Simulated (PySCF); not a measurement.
# C₃H₆B₂: electronic excitations at several levels of theory, part 2 of 2

PySCF 2.14.0. Atoms count from 0. The steps go on from the part before.

## (9) TDDFT and polarisability: wB97X-D/def2-SVPD

What the job is given:

```
{"job": {"kind": "uv", "xc": "wB97X-D", "basis": "def2-SVPD", "ip": true}, "charge": 0, "multiplicity": 1}
B     -1.841658     0.578562     0.328667
C     -1.012236     0.633995    -0.990422
B      0.028150    -0.529411    -0.845121
C      1.363237    -0.327121    -0.150165
C      2.435153    -0.169922     0.411056
H     -1.505897     1.225068     1.293847
H     -2.808235    -0.143538     0.420798
H     -1.656060     0.423421    -1.858165
H     -0.479155     1.594383    -1.066447
H     -0.232902    -1.637255    -1.255226
H      3.380289    -0.032654     0.906031
```

Level: TDDFT wB97X-D/def2-SVPD, vertical, gas phase, core orbitals frozen in the response.

Log:

```text
coarse grid: 9152 points
cycle   1  E = -167.3028124528  dE =  3.726e-01  |g| = 3.214e-01  |ddm| = 7.471e+00
cycle   2  E = -167.3215364466  dE = -1.872e-02  |g| = 2.351e-01  |ddm| = 1.171e+00
cycle   3  E = -167.3341194641  dE = -1.258e-02  |g| = 7.774e-02  |ddm| = 4.601e-01
cycle   4  E = -167.3355105853  dE = -1.391e-03  |g| = 3.220e-02  |ddm| = 1.749e-01
cycle   5  E = -167.3357964412  dE = -2.859e-04  |g| = 3.491e-03  |ddm| = 8.622e-02
cycle   6  E = -167.3358017312  dE = -5.290e-06  |g| = 1.441e-03  |ddm| = 1.516e-02
final grid: 88272 points
cycle   7  E = -167.3642192022  dE = -7.134e-05  |g| = 3.950e-03  |ddm| = 1.513e-01
cycle   8  E = -167.3642215455  dE = -2.343e-06  |g| = 2.901e-03  |ddm| = 1.561e-02
cycle   9  E = -167.3642236903  dE = -2.145e-06  |g| = 6.326e-04  |ddm| = 4.365e-03
cycle  10  E = -167.3642237714  dE = -8.104e-08  |g| = 4.736e-04  |ddm| = 1.455e-03
cycle  11  E = -167.3642238346  dE = -6.323e-08  |g| = 5.828e-05  |ddm| = 6.972e-04
cycle  12  E = -167.3642238378  dE = -3.225e-09  |g| = 2.075e-05  |ddm| = 2.014e-04
cycle  13  E = -167.3642238384  dE = -5.900e-10  |g| = 7.138e-06  |ddm| = 9.903e-05
converged SCF energy = -167.3642238384

Static polarisability (au): isotropic 64.308, principal 50.358 57.133 85.433

Singlet excitations
state   eV       nm        f      main configurations
  1   4.1296    300.2   0.00157   H->L 0.90
  2   5.3693    230.9   0.05742   H-1->L 0.61, H-2->L 0.21
  3   5.4352    228.1   0.04448   H-2->L 0.63, H-1->L 0.19
  4   5.8667    211.3   0.00899   H-3->L 0.69, H->L+1 0.08
  5   6.3492    195.3   0.00388   H-4->L 0.79, H-2->L+1 0.10
  6   6.8757    180.3   0.01044   H-5->L 0.75
  7   6.9091    179.5   0.01143   H->L+1 0.66, H-3->L 0.13
  8   7.0901    174.9   0.00014   H-1->L+3 0.42, H-1->L+2 0.20, H-1->L+1 0.08
  9   7.5171    164.9   0.03766   H-1->L+1 0.28, H-2->L+1 0.21, H-5->L 0.14
 10   7.5683    163.8   0.03800   H-2->L+1 0.46, H-4->L 0.10, H-1->L+1 0.09

Triplet excitations (Tamm-Dancoff, eV): 3.8365 4.1283 4.9664 5.1645
Vertical ionisation energy (delta-SCF) = 10.2639 eV
Vertical electron affinity (delta-SCF) = 0.6096 eV
```

Wall time 2.5 min (1 thread of Arm Neoverse N1, shared host); peak memory 0.72 GiB.

Key values: HOMO -9.89 eV, LUMO -0.65 eV; lowest singlet 4.13 eV.

## (10) Excited states and response: LC-wPBE/def2-SVPD

The job, as its differences from that of step 9:

```diff
@@ -1,2 +1,2 @@
-{"job": {"kind": "uv", "xc": "wB97X-D", "basis": "def2-SVPD", "ip": true}, "charge": 0, "multiplicity": 1}
+{"job": {"kind": "uv", "xc": "LC-wPBE", "basis": "def2-SVPD", "ip": true}, "charge": 0, "multiplicity": 1}
 B     -1.841658     0.578562     0.328667
```

Level: TDDFT LC-wPBE/def2-SVPD, vertical, gas phase, core orbitals frozen in the response.

Log:

```text
coarse grid: 9152 points
cycle   1  E = -167.2173409112  dE =  4.567e-01  |g| = 3.141e-01  |ddm| = 7.642e+00
cycle   2  E = -167.2445446749  dE = -2.720e-02  |g| = 1.808e-01  |ddm| = 1.231e+00
cycle   3  E = -167.2514490673  dE = -6.904e-03  |g| = 7.966e-02  |ddm| = 5.164e-01
cycle   4  E = -167.2530212041  dE = -1.572e-03  |g| = 2.899e-02  |ddm| = 2.744e-01
cycle   5  E = -167.2532536862  dE = -2.325e-04  |g| = 3.379e-03  |ddm| = 7.862e-02
cycle   6  E = -167.2532607050  dE = -7.019e-06  |g| = 1.346e-03  |ddm| = 1.702e-02
final grid: 88272 points
cycle   7  E = -167.2851630766  dE = -1.861e-05  |g| = 3.227e-03  |ddm| = 6.831e-02
cycle   8  E = -167.2851647533  dE = -1.677e-06  |g| = 2.197e-03  |ddm| = 1.171e-02
cycle   9  E = -167.2851659849  dE = -1.232e-06  |g| = 2.138e-04  |ddm| = 3.112e-03
cycle  10  E = -167.2851660239  dE = -3.905e-08  |g| = 1.381e-04  |ddm| = 1.227e-03
cycle  11  E = -167.2851660329  dE = -8.989e-09  |g| = 6.747e-05  |ddm| = 3.601e-04
cycle  12  E = -167.2851660361  dE = -3.170e-09  |g| = 2.640e-05  |ddm| = 1.846e-04
cycle  13  E = -167.2851660371  dE = -1.038e-09  |g| = 6.614e-06  |ddm| = 1.044e-04
cycle  14  E = -167.2851660372  dE = -4.718e-11  |g| = 1.827e-06  |ddm| = 2.252e-05
converged SCF energy = -167.2851660372

Static polarisability (au): isotropic 62.061, principal 48.737 55.212 82.234

Singlet excitations
state   eV       nm        f      main configurations
  1   4.2731    290.2   0.00121   H->L 0.84, H->L+1 0.09
  2   5.5230    224.5   0.01730   H-2->L 0.46, H-1->L 0.28, H-2->L+1 0.13
  3   5.5842    222.0   0.07334   H-1->L 0.43, H-2->L 0.27
  4   5.9716    207.6   0.00827   H-3->L 0.61
  5   6.4411    192.5   0.00314   H-4->L 0.72, H-2->L+1 0.09
  6   6.9543    178.3   0.01247   H-5->L 0.73
  7   7.1027    174.6   0.00045   H-1->L+5 0.33, H-1->L+3 0.18, H-1->L+4 0.09
  8   7.6051    163.0   0.01134   H->L+1 0.56, H-3->L 0.12, H-3->L+1 0.08
  9   8.1423    152.3   0.24842   H-1->L+1 0.17, H-1->L 0.15, H->L+2 0.10
 10   8.1755    151.7   0.06593   H-2->L+1 0.40, H-2->L 0.13

Triplet excitations (Tamm-Dancoff, eV): 3.8585 4.0333 4.8532 5.0956
Vertical ionisation energy (delta-SCF) = 10.4660 eV
Vertical electron affinity (delta-SCF) = 0.7163 eV
```

It took 3.2 min on 1 thread of Arm Neoverse N1, shared host; peak memory 0.72 GiB.

This run: HOMO -10.77 eV, LUMO -0.27 eV; lowest singlet 4.27 eV.

## (11) Ultraviolet spectrum: PBE0/6-31G*

The job, as its differences from that of step 10:

```diff
@@ -1,2 +1,2 @@
-{"job": {"kind": "uv", "xc": "LC-wPBE", "basis": "def2-SVPD", "ip": true}, "charge": 0, "multiplicity": 1}
+{"job": {"kind": "uv", "xc": "PBE0", "basis": "6-31G*"}, "charge": 0, "multiplicity": 1}
 B     -1.841658     0.578562     0.328667
```

With the program's defaults for keys left out, this is: TDDFT PBE0/6-31G*, vertical, gas phase, core orbitals frozen in the response.

Log:

```text
coarse grid: 9152 points
cycle   1  E = -167.2991778102  dE =  2.781e-01  |g| = 4.020e-01  |ddm| = 3.043e+00
cycle   2  E = -167.2848967884  dE =  1.428e-02  |g| = 4.637e-01  |ddm| = 8.028e-01
cycle   3  E = -167.3359491820  dE = -5.105e-02  |g| = 1.753e-01  |ddm| = 5.105e-01
cycle   4  E = -167.3440304329  dE = -8.081e-03  |g| = 3.046e-02  |ddm| = 1.614e-01
cycle   5  E = -167.3442733991  dE = -2.430e-04  |g| = 7.901e-03  |ddm| = 3.409e-02
cycle   6  E = -167.3442908424  dE = -1.744e-05  |g| = 1.739e-03  |ddm| = 9.823e-03
cycle   7  E = -167.3442917578  dE = -9.154e-07  |g| = 3.770e-04  |ddm| = 2.263e-03
final grid: 88272 points
cycle   8  E = -167.3074440662  dE = -1.776e-05  |g| = 5.641e-03  |ddm| = 1.947e-02
cycle   9  E = -167.3074439205  dE =  1.457e-07  |g| = 5.896e-03  |ddm| = 1.130e-02
cycle  10  E = -167.3074532936  dE = -9.373e-06  |g| = 5.053e-04  |ddm| = 5.396e-03
cycle  11  E = -167.3074533577  dE = -6.407e-08  |g| = 1.969e-04  |ddm| = 6.166e-04
cycle  12  E = -167.3074533652  dE = -7.481e-09  |g| = 1.150e-04  |ddm| = 2.533e-04
cycle  13  E = -167.3074533687  dE = -3.525e-09  |g| = 1.652e-05  |ddm| = 1.016e-04
cycle  14  E = -167.3074533688  dE = -8.106e-11  |g| = 4.431e-06  |ddm| = 2.224e-05
converged SCF energy = -167.3074533688

Static polarisability (au): isotropic 53.494, principal 36.145 44.816 79.521

Singlet excitations
state   eV       nm        f      main configurations
  1   3.8882    318.9   0.00251   H->L 0.96
  2   5.1496    240.8   0.07491   H-1->L 0.70, H-2->L 0.20
  3   5.2240    237.3   0.04120   H-2->L 0.76, H-1->L 0.17
  4   5.7411    216.0   0.01196   H-3->L 0.80
  5   6.1977    200.0   0.01354   H->L+1 0.57, H-4->L 0.32
  6   6.2209    199.3   0.00559   H-4->L 0.57, H->L+1 0.27, H-3->L 0.08
  7   6.7364    184.1   0.00712   H-5->L 0.53, H-1->L+1 0.30
  8   6.8600    180.7   0.00436   H-1->L+1 0.48, H-5->L 0.36
  9   7.1093    174.4   0.00071   H-2->L+1 0.87
 10   7.3516    168.6   0.00116   H-1->L+2 0.82, H-3->L+1 0.09

Triplet excitations (Tamm-Dancoff, eV): 3.5255 3.8027 4.7299 4.8871
```

Run time: 10 s. Hardware: 1 thread of Arm Neoverse N1, shared host; peak memory 0.46 GiB.

This run: HOMO -7.72 eV, LUMO -2.21 eV; lowest singlet 3.89 eV.

## (12) Ultraviolet spectrum: PBE0/def2-SVP

The job, as its differences from that of step 11:

```diff
@@ -1,2 +1,2 @@
-{"job": {"kind": "uv", "xc": "PBE0", "basis": "6-31G*"}, "charge": 0, "multiplicity": 1}
+{"job": {"kind": "uv", "xc": "PBE0", "basis": "def2-SVP"}, "charge": 0, "multiplicity": 1}
 B     -1.841658     0.578562     0.328667
```

With the program's defaults for keys left out, this is: TDDFT PBE0/def2-SVP, vertical, gas phase, core orbitals frozen in the response.

Log:

```text
coarse grid: 9152 points
cycle   1  E = -167.1221855168  dE =  2.413e-01  |g| = 3.729e-01  |ddm| = 3.461e+00
cycle   2  E = -167.1053067366  dE =  1.688e-02  |g| = 4.506e-01  |ddm| = 8.834e-01
cycle   3  E = -167.1541084069  dE = -4.880e-02  |g| = 1.663e-01  |ddm| = 4.951e-01
cycle   4  E = -167.1613643566  dE = -7.256e-03  |g| = 3.122e-02  |ddm| = 1.435e-01
cycle   5  E = -167.1616228429  dE = -2.585e-04  |g| = 7.540e-03  |ddm| = 3.137e-02
cycle   6  E = -167.1616387443  dE = -1.590e-05  |g| = 1.786e-03  |ddm| = 1.035e-02
cycle   7  E = -167.1616397333  dE = -9.890e-07  |g| = 3.339e-04  |ddm| = 2.422e-03
final grid: 88272 points
cycle   8  E = -167.1901119918  dE = -2.067e-05  |g| = 5.312e-03  |ddm| = 2.121e-02
cycle   9  E = -167.1901112305  dE =  7.613e-07  |g| = 5.710e-03  |ddm| = 1.154e-02
cycle  10  E = -167.1901200800  dE = -8.850e-06  |g| = 5.543e-04  |ddm| = 5.738e-03
cycle  11  E = -167.1901201464  dE = -6.636e-08  |g| = 2.910e-04  |ddm| = 6.989e-04
cycle  12  E = -167.1901201675  dE = -2.108e-08  |g| = 9.306e-05  |ddm| = 2.753e-04
cycle  13  E = -167.1901201698  dE = -2.358e-09  |g| = 1.520e-05  |ddm| = 9.784e-05
cycle  14  E = -167.1901201699  dE = -7.310e-11  |g| = 4.371e-06  |ddm| = 2.269e-05
converged SCF energy = -167.1901201699

Static polarisability (au): isotropic 56.564, principal 39.659 48.245 81.787

Singlet excitations
state   eV       nm        f      main configurations
  1   3.9025    317.7   0.00236   H->L 0.95
  2   5.0559    245.2   0.00763   H-2->L 0.76, H-1->L 0.19
  3   5.1890    238.9   0.10346   H-1->L 0.68, H-2->L 0.20
  4   5.7025    217.4   0.01031   H-3->L 0.76, H->L+1 0.10
  5   6.1098    202.9   0.00940   H-4->L 0.62, H->L+1 0.28
  6   6.1433    201.8   0.00964   H->L+1 0.55, H-4->L 0.26, H-3->L 0.13
  7   6.6590    186.2   0.00531   H-5->L 0.43, H-1->L+1 0.37
  8   6.8018    182.3   0.00692   H-5->L 0.45, H-1->L+1 0.40
  9   6.9126    179.4   0.00101   H-2->L+1 0.81
 10   7.2944    170.0   0.00103   H-1->L+2 0.77, H-3->L+1 0.11

Triplet excitations (Tamm-Dancoff, eV): 3.5407 3.8474 4.5887 4.8744
```

Wall time 12 s (1 thread of Arm Neoverse N1, shared host); peak memory 0.51 GiB.

Key values: HOMO -7.95 eV, LUMO -2.43 eV; lowest singlet 3.90 eV.

## (13) Run by run: electronic excitations

Excitations and ground-state properties, with basis size and wall time:

```csv
run,lowest singlet (eV),brightest (eV),f,gap (eV),α (Å³),μ (D),functions,time
LDA/def2-SVPD,3.38,4.58,0.094,3.26,10.25,1.06,148,80 s
PBE/def2-SVPD,3.48,4.65,0.096,3.38,10.07,1.05,148,2.4 min
B3LYP/def2-SVPD,3.83,5.07,0.082,5.10,9.72,0.97,148,2.3 min
PBE0/def2-SVPD,3.90,5.17,0.102,5.51,9.61,0.97,148,2.4 min
BHandHLYP/def2-SVPD,4.15,7.53,0.103,7.64,9.29,0.90,148,87 s
CAM-B3LYP/def2-SVPD,4.06,5.30,0.055,7.97,9.50,0.92,148,2.7 min
wB97X-D/def2-SVPD,4.13,5.37,0.057,9.23,9.53,0.90,148,2.5 min
LC-wPBE/def2-SVPD,4.27,8.14,0.248,10.50,9.20,0.88,148,3.2 min
PBE0/6-31G*,3.89,5.15,0.075,5.51,7.93,1.07,82,10 s
PBE0/def2-SVP,3.90,5.19,0.103,5.52,8.38,0.99,100,12 s
```

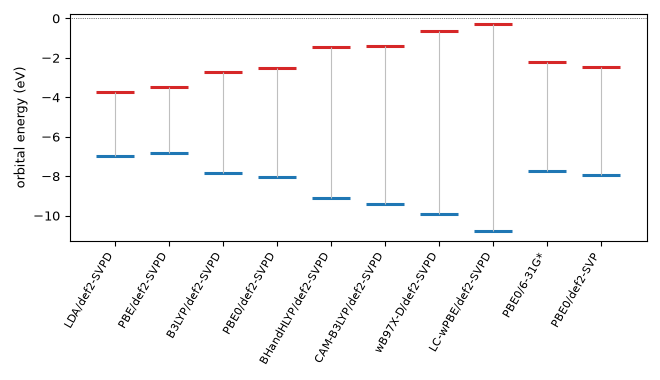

HOMO (blue) and LUMO (red) run by run.

## (14) Outcome

This closing draws on all 2 parts.

| quantity | value |
| --- | --- |
| point group | C1 |
| rotational constants (main isotopes) | 13.27, 2.70, 2.48 GHz |
| lowest singlet (LDA/def2-SVPD) | 3.38 eV (367 nm), f = 0.003 |
| brightest single state of those computed | state 3, 4.58 eV, f = 0.094 |
| lowest triplet | 3.14 eV |
| vertical ionisation energy (ΔSCF) | 10.09 eV |
| vertical electron affinity (ΔSCF) | 1.12 eV |
| range of the lowest singlet | 3.38 to 4.27 eV |

In words: Single values in the summary come from the first run of each kind that ended normally (LDA/def2-SVPD), which need not be the best level. Relaxing lowered the energy by 0.289 eV in 8 steps; the close pair that moved most is C3–C4, from 1.169 to 1.220 Å. The first singlet state (HOMO→LUMO 0.99) lies at 3.38 eV and is weak; of the 10 states computed, the strongest absorption comes from state 3 at 4.58 eV. The lowest triplet lies 0.24 eV below the lowest singlet (triplets in Tamm-Dancoff, singlets in full TDDFT). ΔSCF puts the ionisation energy at 10.09 eV, 3.10 eV above −ε(HOMO). The lowest singlet runs from 3.38 eV (LDA/def2-SVPD) to 4.27 eV (LC-wPBE/def2-SVPD), while the orbital gap spans 3.26 to 10.50 eV. The lowest state need not be the same one in every run. The runs solved for a few states only, so the brightest column depends on that window.
